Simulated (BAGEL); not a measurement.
**BH2Cl− (SMILES [BH2-]Cl): CASPT2(13,10)/6-31G(d) (density fitting with qzvpp-jkfit, spherical functions)**

What is the vertical doublet–quartet gap of BH2Cl− at CASPT2(13,10)/6-31G* (density fitting with qzvpp-jkfit, spherical functions)? 

The results are computed with BAGEL 1.2.2.

6 further runs of the same task are left out: 3 that didn't finish, 3 set aside as unsound or not needed.

**1. The system as given**

BH2Cl− has 4 atoms, charge -1, and is taken as a doublet. As SMILES, `[BH2-]Cl`. Geometry: relaxed at GFN2-xTB.

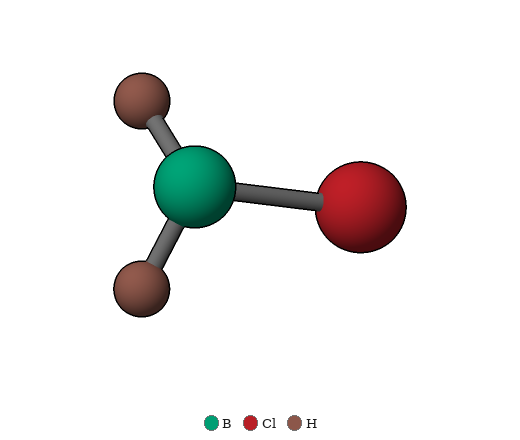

The structure, seen from a chosen angle (boron teal, chlorine red, hydrogen brown).

**2. The energy at CASPT2(13,10)/6-31G(d) (density fitting with qzvpp-jkfit, spherical functions)**

calc.json reads:

```json
{ "bagel": [

{
  "title": "molecule",
  "basis": "6-31gs.json",
  "df_basis": "qzvpp-jkfit",
  "angstrom": true,
  "geometry": [
    { "atom": "B", "xyz": [   -0.072740,   -0.194320,   -0.337270 ] },
    { "atom": "Cl", "xyz": [    1.390160,    0.062360,    0.884750 ] },
    { "atom": "H", "xyz": [   -0.963970,   -0.752550,    0.264630 ] },
    { "atom": "H", "xyz": [   -0.353460,    0.884500,   -0.812110 ] }
  ]
},
{ "title": "hf" },
{ "title": "casscf", "nstate": 1, "nact": 10, "nclosed": 6, "charge": -1, "nspin": 1, "maxiter": 200, "natocc": true },
{ "title": "print", "file": "orbitals.molden", "orbitals": true },
{ "title": "smith", "method": "caspt2", "ms": true, "xms": true, "sssr": true, "shift": 0.0, "ncore": 6 }

]}
```

The basis set 6-31G* is read from a file made from the Basis Set Exchange's data (not shown).

Command:

```bash
$ BAGEL_NUM_THREADS=1 BAGEL calc.json > calc.out
```

Standard output:

```text
* using 1 threads per process

  ===============================================================
  ===============================================================

  *** Geometry ***

  { "atom" : "B", "xyz" : [     -0.137459,     -0.367212,     -0.637348 ] },
  { "atom" : "Cl", "xyz" : [      2.627022,      0.117843,      1.671935 ] },
  { "atom" : "H", "xyz" : [     -1.821639,     -1.422113,      0.500078 ] },
  { "atom" : "H", "xyz" : [     -0.667943,      1.671463,     -1.534665 ] },

  Number of auxiliary basis functions:      239

  Since a DF basis is specified, we compute 2- and 3-index integrals:
    o Being stored without compression. Storage requirement is 0.002 GB

  Number of basis functions:       36
  Number of electrons      :       24

    * METHOD: MOLECULE                             0.04

  *** RHF ***

  === Nuclear Repulsion ===
    35.0185066225

      * DIIS with orbital gradients will be used.

  === RHF iteration (6-31gs.json) ===
      0       -485.26303969          0.01436845           0.00
      1       -485.29734104          0.00546261           0.00
      2       -485.30256258          0.00172756           0.00
      3       -485.30322114          0.00030718           0.00
      4       -485.30325229          0.00010661           0.00
      5       -485.30325699          0.00003683           0.00
      6       -485.30325754          0.00001104           0.00
      7       -485.30325758          0.00000206           0.00
      8       -485.30325759          0.00000074           0.00
      9       -485.30325759          0.00000026           0.00
     10       -485.30325759          0.00000009           0.00
     11       -485.30325759          0.00000003           0.00
     12       -485.30325759          0.00000001           0.00
    * SCF iteration converged.

    * Permanent dipole moment:
           (    0.547546,     0.287982,     0.749637) a.u.

    * METHOD: HF                                   0.10

  ---------------------------
      CASSCF calculation
  ---------------------------

    * nstate   :      1
    * nclosed  :      6
    * nact     :     10
    * nvirt    :     20
  === CASSCF iteration (6-31gs.json) ===

    * Using the second-order algorithm

      0  0      -485.31748128     1.78e-02      0.41

      1  0      -485.34820271     2.06e-03      0.29

      2  0      -485.35655420     6.02e-04      0.31

      3  0      -485.35751776     2.69e-04      0.30

      4  0      -485.35769317     1.55e-04      0.31

      5  0      -485.35773337     8.55e-05      0.30

      6  0      -485.35774413     4.71e-05      0.30

      7  0      -485.35774740     2.65e-05      0.30

      8  0      -485.35774848     1.52e-05      0.31

      9  0      -485.35774886     8.91e-06      0.30

     10  0      -485.35774900     5.27e-06      0.31

     11  0      -485.35774904     3.14e-06      0.30

     12  0      -485.35774906     1.88e-06      0.31

     13  0      -485.35774907     1.13e-06      0.29

     14  0      -485.35774907     6.79e-07      0.29

     15  0      -485.35774907     4.09e-07      0.30

     16  0      -485.35774907     2.46e-07      0.31

     17  0      -485.35774907     1.48e-07      0.30

     18  0      -485.35774907     8.95e-08      0.31

     19  0      -485.35774907     5.40e-08      0.30

     20  0      -485.35774907     3.26e-08      0.30

     21  0      -485.35774907     1.96e-08      0.30

     22  0      -485.35774907     1.18e-08      0.30

     23  0      -485.35774907     7.15e-09      0.29

    * Second-order optimization converged. *

     guess   0:   closed 111111....           open ......1...

  === FCI iteration ===

      0  0      -485.31312511     1.68e-03      0.02
      1  0      -485.35534205     4.49e-04      0.02
      2  0      -485.35755558     1.28e-04      0.01
      3  0      -485.35773368     3.52e-05      0.01
      4  0      -485.35774783     1.06e-05      0.01
      5  0      -485.35774898     2.80e-06      0.02
      6  0      -485.35774906     8.98e-07      0.02
      7  0      -485.35774907     2.72e-07      0.02
      8  0      -485.35774907     7.09e-08      0.02
      9  0      -485.35774907     1.97e-08      0.02
     10  0      -485.35774907     6.56e-09      0.02
     11  0      -485.35774907     2.09e-09      0.02
     12  0      -485.35774907     6.61e-10      0.01
     13  0      -485.35774907     1.89e-10      0.02
     14  0 *    -485.35774907     5.07e-11      0.01

     * ci vector, state   0, <S^2> = 0.7500
       222222a...     0.9851055778
       22222.a.2.     0.0569384788

    * METHOD: CASSCF                               7.61

    * METHOD: PRINT                                0.00

  === SMITH program ===

    * freezing 6 orbitals

    * Approximate memory requirement for SMITH calulation per MPI process:
      o Storage requirement for T-amplitude, lambda, and residual is 0.00 GB
      o Storage requirement for MO integrals is 0.00 GB
    * Calculating and saving rdm4f

    * Zeroth order energy : state  0       -4.1017037289

    * CASPT2 iteration is performed using redundant basis

      ---- iteration ----

        0    -0.16876834     0.00866767      0.19
        1    -0.16993602     0.00114802      0.19
        2    -0.16997333     0.00017368      0.19
        3    -0.16997397     0.00002375      0.19
        4    -0.16997399     0.00000413      0.19
        5    -0.16997399     0.00000061      0.19

      -------------------

    * CASPT2 energy : state  0     -485.5277230623
        reference weight              0.9404239827

    * METHOD: SMITH                                9.76

  ===============================================================
```

Run time: 18 s. Hardware: 1 thread of Arm Neoverse V2, shared host; peak memory 3 GiB.

**3. The quartet, same level**

job.json reads:

```json
{ "bagel" : [

{
  "title" : "molecule",
  "basis" : "6-31gs.json",
  "df_basis" : "qzvpp-jkfit",
  "angstrom" : true,
  "geometry" : [
    { "atom" : "B", "xyz" : [   -0.072740,   -0.194320,   -0.337270 ] },
    { "atom" : "Cl", "xyz" : [    1.390160,    0.062360,    0.884750 ] },
    { "atom" : "H", "xyz" : [   -0.963970,   -0.752550,    0.264630 ] },
    { "atom" : "H", "xyz" : [   -0.353460,    0.884500,   -0.812110 ] }
  ]
},
{ "title" : "hf" },
{ "title" : "casscf", "nstate" : 1, "nact" : 10, "nclosed" : 6, "charge" : -1, "nspin" : 3, "maxiter" : 200, "natocc" : true },
{ "title" : "print", "file" : "orbitals.molden", "orbitals" : true },
{ "title" : "smith", "method" : "caspt2", "ms" : true, "xms" : true, "sssr" : true, "shift" : 0.0, "ncore" : 6 }

]}
```

The basis set 6-31G* is read from a file made from the Basis Set Exchange's data (not shown).

Command:

```bash
$ BAGEL_NUM_THREADS=1 BAGEL job.json > job.out
```

Standard output:

```text
* using 1 threads per process

  ===============================================================
  ===============================================================

  *** Geometry ***

  { "atom" : "B", "xyz" : [     -0.137459,     -0.367212,     -0.637348 ] },
  { "atom" : "Cl", "xyz" : [      2.627022,      0.117843,      1.671935 ] },
  { "atom" : "H", "xyz" : [     -1.821639,     -1.422113,      0.500078 ] },
  { "atom" : "H", "xyz" : [     -0.667943,      1.671463,     -1.534665 ] },

  Number of auxiliary basis functions:      239

  Since a DF basis is specified, we compute 2- and 3-index integrals:
    o Being stored without compression. Storage requirement is 0.002 GB

  Number of basis functions:       36
  Number of electrons      :       24

    * METHOD: MOLECULE                             0.04

  *** RHF ***

  === Nuclear Repulsion ===
    35.0185066225

      * DIIS with orbital gradients will be used.

  === RHF iteration (6-31gs.json) ===
      0       -485.26303969          0.01436845           0.00
      1       -485.29734104          0.00546261           0.00
      2       -485.30256258          0.00172756           0.00
      3       -485.30322114          0.00030718           0.00
      4       -485.30325229          0.00010661           0.00
      5       -485.30325699          0.00003683           0.00
      6       -485.30325754          0.00001104           0.00
      7       -485.30325758          0.00000206           0.00
      8       -485.30325759          0.00000074           0.00
      9       -485.30325759          0.00000026           0.00
     10       -485.30325759          0.00000009           0.00
     11       -485.30325759          0.00000003           0.00
     12       -485.30325759          0.00000001           0.00
    * SCF iteration converged.

    * Permanent dipole moment:
           (    0.547546,     0.287982,     0.749637) a.u.

    * METHOD: HF                                   0.10

  ---------------------------
      CASSCF calculation
  ---------------------------

    * nstate   :      1
    * nclosed  :      6
    * nact     :     10
    * nvirt    :     20
  === CASSCF iteration (6-31gs.json) ===

    * Using the second-order algorithm

      0  0      -484.99210864     2.08e-02      0.28

      1  0      -485.02605707     3.61e-03      0.20

      2  0      -485.03290306     1.93e-03      0.19

      3  0      -485.03380075     1.08e-03      0.20

      4  0      -485.03395152     6.02e-04      0.19

      5  0      -485.03398717     3.39e-04      0.18

      6  0      -485.03399836     1.97e-04      0.19

      7  0      -485.03400256     1.19e-04      0.19

      8  0      -485.03400430     7.40e-05      0.19

      9  0      -485.03400506     4.73e-05      0.19

     10  0      -485.03400540     3.08e-05      0.20

     11  0      -485.03400556     2.04e-05      0.19

     12  0      -485.03400563     1.36e-05      0.20

     13  0      -485.03400566     9.19e-06      0.20

     14  0      -485.03400568     6.22e-06      0.20

     15  0      -485.03400568     4.22e-06      0.20

     16  0      -485.03400569     2.87e-06      0.20

     17  0      -485.03400569     1.96e-06      0.19

     18  0      -485.03400569     1.33e-06      0.20

     19  0      -485.03400569     9.11e-07      0.20

     20  0      -485.03400569     6.23e-07      0.20

     21  0      -485.03400569     4.26e-07      0.20

     22  0      -485.03400569     2.91e-07      0.20

     23  0      -485.03400569     1.99e-07      0.19

     24  0      -485.03400569     1.36e-07      0.20

     25  0      -485.03400569     9.32e-08      0.19

     26  0      -485.03400569     6.38e-08      0.19

     27  0      -485.03400569     4.37e-08      0.19

     28  0      -485.03400569     2.99e-08      0.20

     29  0      -485.03400569     2.05e-08      0.18

     30  0      -485.03400569     1.40e-08      0.19

     31  0      -485.03400569     9.58e-09      0.19

    * Second-order optimization converged. *

     guess   0:   closed 11111.....           open .....111..

  === FCI iteration ===

      0  0      -484.99310006     2.04e-03      0.01
      1  0      -485.03062222     6.12e-04      0.01
      2  0      -485.03366671     1.91e-04      0.01
      3  0      -485.03394351     7.02e-05      0.01
      4  0      -485.03399123     3.95e-05      0.01
      5  0      -485.03400356     1.76e-05      0.01
      6  0      -485.03400548     5.51e-06      0.01
      7  0      -485.03400567     1.63e-06      0.01
      8  0      -485.03400569     4.86e-07      0.01
      9  0      -485.03400569     1.62e-07      0.01
     10  0      -485.03400569     4.66e-08      0.01
     11  0      -485.03400569     1.56e-08      0.01
     12  0      -485.03400569     8.08e-09      0.01
     13  0      -485.03400569     6.08e-09      0.01
     14  0      -485.03400569     5.82e-09      0.01
     15  0      -485.03400569     3.24e-09      0.01
     16  0      -485.03400569     1.21e-09      0.01
     17  0      -485.03400569     4.10e-10      0.01
     18  0      -485.03400569     1.77e-10      0.01
     19  0      -485.03400569     1.06e-10      0.01
    ** throwing out 1 trial vectors **
     20  0 *    -485.03400569     6.75e-11      0.01

     * ci vector, state   0, <S^2> = 3.7500
       22222aaa..    -0.9787796682
       22a2a22a..    -0.0708279064
       222aa22a..     0.0553799928
       2222abaa.a    -0.0504165071

    * METHOD: CASSCF                               6.47

    * METHOD: PRINT                                0.00

  === SMITH program ===

    * freezing 6 orbitals

    * Approximate memory requirement for SMITH calulation per MPI process:
      o Storage requirement for T-amplitude, lambda, and residual is 0.00 GB
      o Storage requirement for MO integrals is 0.00 GB
    * Calculating and saving rdm4f

    * Zeroth order energy : state  0       -3.5353632550

    * CASPT2 iteration is performed using redundant basis

      ---- iteration ----

        0    -0.19370069     0.00673603      0.20
        1    -0.19449341     0.00084297      0.19
        2    -0.19451994     0.00012972      0.20
        3    -0.19452042     0.00001647      0.20
        4    -0.19452044     0.00000381      0.20
        5    -0.19452044     0.00000049      0.20

      -------------------

    * CASPT2 energy : state  0     -485.2285261284
        reference weight              0.9220009334

    * METHOD: SMITH                                8.14

  ===============================================================
```

Wall time 15 s (1 thread of Arm Neoverse V2, shared host); peak memory 1.4 GiB.

**4. Outcome**

At CASPT2(13,10)/6-31G* (density fitting with qzvpp-jkfit, spherical functions), 6 core orbitals frozen:

```
                                        quantity          value
                           doublet: total energy  -485.52772 Eh
                           quartet: total energy  -485.22853 Eh
vertical energy of the quartet above the doublet       8.142 eV
```

What this shows: At this shape the quartet lies 8.14 eV (786 kJ/mol) above the doublet. For an anion a state so high probably lies above electron detachment.
